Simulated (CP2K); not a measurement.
# CH5FOSi (SMILES C[SiH](O)F) at BLYP-D3(BJ)/DZVP-MOLOPT-SR-GTH (core potential)

Aim: the vertical singlet–triplet gap of CH5FOSi at BLYP-D3(BJ)/DZVP-MOLOPT-SR-GTH (core potential), from 2 runs. 

The results are computed with CP2K 2026.2.

1 further run of the same task is left out (set aside as unsound or not needed).

## (1) The structure to begin with

CH5FOSi has 9 atoms, charge 0, and is taken as a singlet. As SMILES, `C[SiH](O)F`. The shape is that of a PBE0-D4/def2-TZVP optimisation. This is one conformer, not always the lowest.

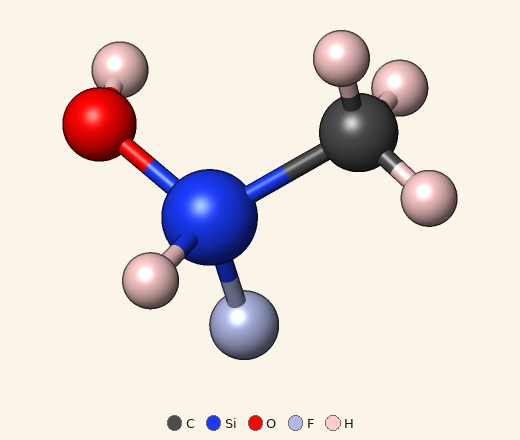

The structure, seen from a chosen angle (carbon dark grey, silicon blue, oxygen red, fluorine light blue, hydrogen pink).

## (2) A single-point energy at BLYP-D3(BJ)/DZVP-MOLOPT-SR-GTH (core potential)

Input file qs.inp:

```
&GLOBAL
  PROJECT_NAME qs
  RUN_TYPE ENERGY
  PRINT_LEVEL MEDIUM
&END GLOBAL

&FORCE_EVAL
  METHOD QS
  &DFT
    BASIS_SET_FILE_NAME BASIS_MOLOPT
    POTENTIAL_FILE_NAME GTH_POTENTIALS
    CHARGE 0
    MULTIPLICITY 1
    # Quickstep
    &QS
      METHOD GPW
      EPS_DEFAULT 1.0E-10
    &END QS
    # real-space grids
    &MGRID
      CUTOFF 400
      REL_CUTOFF 50
      NGRIDS 4
    &END MGRID
    &POISSON
      PERIODIC NONE
      POISSON_SOLVER MULTIPOLE
    &END POISSON
    # SCF settings
    &SCF
      SCF_GUESS ATOMIC
      EPS_SCF 1.0E-06
      MAX_SCF 100
      ADDED_MOS 3
      &DIAGONALIZATION
        ALGORITHM STANDARD
      &END DIAGONALIZATION
      &MIXING
        METHOD PULAY_MIXING
        ALPHA 0.2
        NBUFFER 8
      &END MIXING
    &END SCF
    # functional
    &XC
      &XC_FUNCTIONAL BLYP
      &END XC_FUNCTIONAL
      &VDW_POTENTIAL
        POTENTIAL_TYPE PAIR_POTENTIAL
        &PAIR_POTENTIAL
          TYPE DFTD3(BJ)
          PARAMETER_FILE_NAME dftd3.dat
          REFERENCE_FUNCTIONAL BLYP
          R_CUTOFF 15
        &END PAIR_POTENTIAL
      &END VDW_POTENTIAL
    &END XC
    # extra output
    &PRINT
      &MOMENTS
        PERIODIC F
        REFERENCE COM
        MAX_MOMENT 1
      &END MOMENTS
      &MO ON
        ENERGIES T
        OCCUPATION_NUMBERS T
        NDIGITS 6
        &EACH
          QS_SCF 0
        &END EACH
        ADD_LAST NUMERIC
      &END MO
      &HIRSHFELD OFF
      &END HIRSHFELD
    &END PRINT
  &END DFT
  # atoms, cell and kinds
  &SUBSYS
    # box in angstrom
    &CELL
      ABC [angstrom] 10.5 9.6 9.8
      PERIODIC NONE
    &END CELL
    &COORD
      SCALED T
      C    0.40195714   0.54338021   0.52720408
      Si   0.55985238   0.49732812   0.45640816
      O    0.66471905   0.45914062   0.57380612
      F    0.53960476   0.36609896   0.35788776
      H    0.33528095   0.56853646   0.44520408
      H    0.40930000   0.63390104   0.59434694
      H    0.36150000   0.45716146   0.58583673
      H    0.61845238   0.60955729   0.37468367
      H    0.64327143   0.39173438   0.64211224
    &END COORD
    &KIND C
      BASIS_SET DZVP-MOLOPT-SR-GTH-q4
      POTENTIAL GTH-BLYP-q4
    &END KIND
    &KIND Si
      BASIS_SET DZVP-MOLOPT-SR-GTH-q4
      POTENTIAL GTH-BLYP-q4
    &END KIND
    &KIND O
      BASIS_SET DZVP-MOLOPT-SR-GTH-q6
      POTENTIAL GTH-BLYP-q6
    &END KIND
    &KIND F
      BASIS_SET DZVP-MOLOPT-SR-GTH-q7
      POTENTIAL GTH-BLYP-q7
    &END KIND
    &KIND H
      BASIS_SET DZVP-MOLOPT-SR-GTH-q1
      POTENTIAL GTH-BLYP-q1
    &END KIND
  &END SUBSYS
&END FORCE_EVAL
```

The run is started by

```console
$ OMP_NUM_THREADS=1 cp2k.psmp qs.inp > qs.out
```

What it wrote:

```text
CP2K| version string:                                       CP2K version 2026.2
[...]
 GLOBAL| Method name                                                        CP2K
[...]
 GLOBAL| Run type                                                         ENERGY
[...]
 DFT| Spin restricted Kohn-Sham (RKS) calculation                            RKS
 DFT| Multiplicity                                                             1
[...]
 DFT| Charge                                                                   0
[...]
 FUNCTIONAL| BECKE88:
 FUNCTIONAL| LYP:
[...]
 QS| Method:                                                                 GPW
[...]
 QS| Density cutoff [a.u.]:                                                200.0
[...]
 QS| Relative density cutoff [a.u.]:                                        25.0
[...]
                             - Atoms:                                          9
[...]
                             - Spherical basis functions:                     77
[...]
 Number of electrons:                                                         26
[...]
     1 NoMix/Diag. 0.20E+00    1.8     1.28397965       -52.1365706315 -5.21E+01
[...]
    23 Pulay/Diag. 0.20E+00    3.9     0.00000050       -52.9146737928  8.82E-06
  *** SCF run converged in    23 steps ***
[...]
  Overlap energy of the core charge distribution:               0.00000089900341
  Self energy of the core charge distribution:               -137.02110444072895
  Core Hamiltonian energy:                                     39.31950555934873
  Hartree energy:                                              57.76794923942661
  Exchange-correlation energy:                                -12.96932700277610
  Dispersion energy:                                           -0.01169804711287
  Total energy:                                               -52.91467379283916
[...]
                     Mulliken Population Analysis
 #  Atom  Element  Kind  Atomic population                           Net charge
       1     C        1          4.365551                             -0.365551
       2     Si       2          3.306147                              0.693853
       3     O        3          6.369969                             -0.369969
       4     F        4          7.351635                             -0.351635
       5     H        5          0.927341                              0.072659
       6     H        5          0.928037                              0.071963
       7     H        5          0.928159                              0.071841
       8     H        5          0.969831                              0.030169
       9     H        5          0.853331                              0.146669
 # Total charge                             26.000000                  0.000000
[...]
  Dipole moment [Debye]
    X= -0.1283832E+01 Y=  0.3690757E+00 Z=  0.1596086E+01  Total=      2.0813293
 ENERGY| Total FORCE_EVAL ( QS ) energy [hartree]            -52.914673792839160
[...]
```

Wall time 60 s (1 thread of Intel Xeon at 2.70GHz, shared host); peak memory 1.3 GiB.

## (3) The triplet

Input file run.inp:

```
&GLOBAL
  PROJECT run
  RUN_TYPE ENERGY
  PRINT_LEVEL MEDIUM
&END GLOBAL

&FORCE_EVAL
  METHOD QS
  &DFT
    BASIS_SET_FILE_NAME BASIS_MOLOPT
    POTENTIAL_FILE_NAME GTH_POTENTIALS
    CHARGE 0
    MULTIPLICITY 3
    UNRESTRICTED_KOHN_SHAM T
    &QS
      METHOD GPW
      EPS_DEFAULT 1.0E-10
    &END QS
    &MGRID
      CUTOFF 400
      REL_CUTOFF 50
      NGRIDS 4
    &END MGRID
    &POISSON
      PERIODIC NONE
      POISSON_SOLVER MULTIPOLE
    &END POISSON
    &SCF
      SCF_GUESS ATOMIC
      EPS_SCF 1.0E-05
      MAX_SCF 40
      &OT ON
        MINIMIZER DIIS
        PRECONDITIONER FULL_ALL
      &END OT
      &OUTER_SCF
        EPS_SCF 1.0E-05
        MAX_SCF 2
      &END OUTER_SCF
    &END SCF
    &XC
      &XC_FUNCTIONAL BLYP
      &END XC_FUNCTIONAL
      &VDW_POTENTIAL
        POTENTIAL_TYPE PAIR_POTENTIAL
        &PAIR_POTENTIAL
          TYPE DFTD3(BJ)
          PARAMETER_FILE_NAME dftd3.dat
          REFERENCE_FUNCTIONAL BLYP
          R_CUTOFF 15
        &END PAIR_POTENTIAL
      &END VDW_POTENTIAL
    &END XC
    &PRINT
      &MOMENTS
        PERIODIC F
        REFERENCE COM
        MAX_MOMENT 1
      &END MOMENTS
      &MO_CUBES
        NLUMO 2
        NHOMO -1
        WRITE_CUBE F
      &END MO_CUBES
      &HIRSHFELD OFF
      &END HIRSHFELD
    &END PRINT
  &END DFT
  &SUBSYS
    &CELL
      ABC [angstrom] 10.5 9.6 9.8
      PERIODIC NONE
    &END CELL
    &COORD
      C     -1.059200     0.382700     0.202100
      Si     0.598700    -0.059400    -0.491700
      O      1.699800    -0.426000     0.658800
      F      0.386100    -1.319200    -1.457200
      H     -1.759300     0.624200    -0.601500
      H     -0.982100     1.251700     0.860100
      H     -1.484000    -0.445000     0.776700
      H      1.214000     1.018000    -1.292600
      H      1.474600    -1.073100     1.328200
    &END COORD
    &TOPOLOGY
      &CENTER_COORDINATES
      &END CENTER_COORDINATES
    &END TOPOLOGY
    &KIND C
      BASIS_SET DZVP-MOLOPT-SR-GTH-q4
      POTENTIAL GTH-BLYP-q4
    &END KIND
    &KIND Si
      BASIS_SET DZVP-MOLOPT-SR-GTH-q4
      POTENTIAL GTH-BLYP-q4
    &END KIND
    &KIND O
      BASIS_SET DZVP-MOLOPT-SR-GTH-q6
      POTENTIAL GTH-BLYP-q6
    &END KIND
    &KIND F
      BASIS_SET DZVP-MOLOPT-SR-GTH-q7
      POTENTIAL GTH-BLYP-q7
    &END KIND
    &KIND H
      BASIS_SET DZVP-MOLOPT-SR-GTH-q1
      POTENTIAL GTH-BLYP-q1
    &END KIND
  &END SUBSYS
&END FORCE_EVAL
```

The run is started by

```console
$ OMP_NUM_THREADS=1 cp2k.psmp -i run.inp -o run.out
```

What it wrote:

```text
CP2K| version string:                                       CP2K version 2026.2
[...]
 GLOBAL| Method name                                                        CP2K
[...]
 GLOBAL| Run type                                                         ENERGY
[...]
 DFT| Spin unrestricted (spin-polarized) Kohn-Sham calculation               UKS
 DFT| Multiplicity                                                             3
[...]
 DFT| Charge                                                                   0
[...]
 FUNCTIONAL| BECKE88:
 FUNCTIONAL| LYP:
[...]
 QS| Method:                                                                 GPW
[...]
 QS| Density cutoff [a.u.]:                                                200.0
[...]
 QS| Relative density cutoff [a.u.]:                                        25.0
[...]
                             - Atoms:                                          9
[...]
                             - Spherical basis functions:                     77
[...]
 Number of electrons:                                                         14
[...]
     1 OT DIIS     0.15E+00    4.3     0.11212249       -49.1399696278 -4.91E+01
[...]
    10 OT DIIS     0.15E+00    8.7     0.00000635       -52.6234478247 -1.69E-07
  *** SCF run converged in    10 steps ***
[...]
  Overlap energy of the core charge distribution:               0.00000089900304
  Self energy of the core charge distribution:               -137.02110444072895
  Core Hamiltonian energy:                                     39.35316574431763
  Hartree energy:                                              57.93056463141972
  Exchange-correlation energy:                                -12.87437661164308
  Dispersion energy:                                           -0.01169804710838
  Total energy:                                               -52.62344782473999
[...]
                     Mulliken Population Analysis
 #  Atom  Element  Kind  Atomic population (alpha,beta) Net charge  Spin moment
       1     C        1         2.286004     1.961052    -0.247056     0.324952
       2     Si       2         2.427698     1.385489     0.186813     1.042209
       3     O        3         3.194108     2.970559    -0.164667     0.223549
       4     F        4         3.640691     3.607563    -0.248254     0.033128
       5     H        5         0.471778     0.435057     0.093164     0.036721
       6     H        5         0.463465     0.449106     0.087429     0.014359
       7     H        5         0.460481     0.448974     0.090545     0.011507
       8     H        5         0.583776     0.347991     0.068233     0.235784
       9     H        5         0.471998     0.394209     0.133793     0.077789
 # Total charge and spin       14.000000    12.000000     0.000000     2.000000
[...]
  Dipole moment [Debye]
    X= -0.1907705E+01 Y=  0.2964317E+00 Z=  0.2117166E+01  Total=      2.8652403
[...]
 HOMO - LUMO gap [eV] :    0.570427
 ENERGY| Total FORCE_EVAL ( QS ) energy [hartree]            -52.623447824739991
[...]
```

It took 6.7 min on 1 thread of Intel Xeon at 2.70GHz, shared host; peak memory 1.1 GiB.

## (4) Summary of results

Level: BLYP-D3(BJ)/DZVP-MOLOPT-SR-GTH (core potential).

| quantity | value |
| --- | --- |
| singlet: total energy | -52.91467 Eh |
| singlet: dipole moment | 2.08 D |
| singlet: HOMO energy | -7.36 eV |
| singlet: LUMO energy | 0.77 eV |
| singlet: HOMO–LUMO gap | 8.13 eV |
| singlet: dispersion energy | -30.71 kJ/mol |
| triplet: total energy | -52.62345 Eh |
| triplet: dipole moment | 2.87 D |
| triplet: HOMO energy (highest over α and β) | 0.12 eV |
| triplet: dispersion energy | -30.71 kJ/mol |
| triplet: ⟨S²⟩ | 2.003 |
| vertical energy of the triplet above the singlet | 7.925 eV |

**Reading.** At this shape the triplet lies 7.92 eV (183 kcal/mol) above the singlet.
